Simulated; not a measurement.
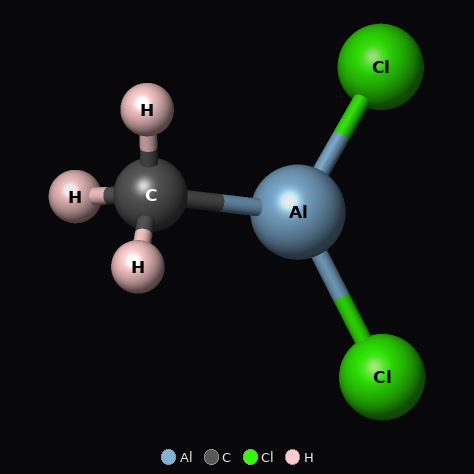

A ball-and-stick model of a molecule. Every bond is drawn as one stick, whatever its order.

The computed structure is the end point of a PBE0-D4/def2-TZVP optimisation.

Describe the molecule.

It has 7 atoms: 1 carbon, 3 hydrogen, 1 aluminium and 2 chlorine (CH3AlCl2). Coordination: 1 Al trigonal planar; 1 C tetrahedral.

Time and hardware: the PBE0-D4/def2-TZVP relaxation behind this needed 14 s of wall time on one NVIDIA H100 GPU, with 4 threads of AMD EPYC 7R13. Shared host and GPU; development build.
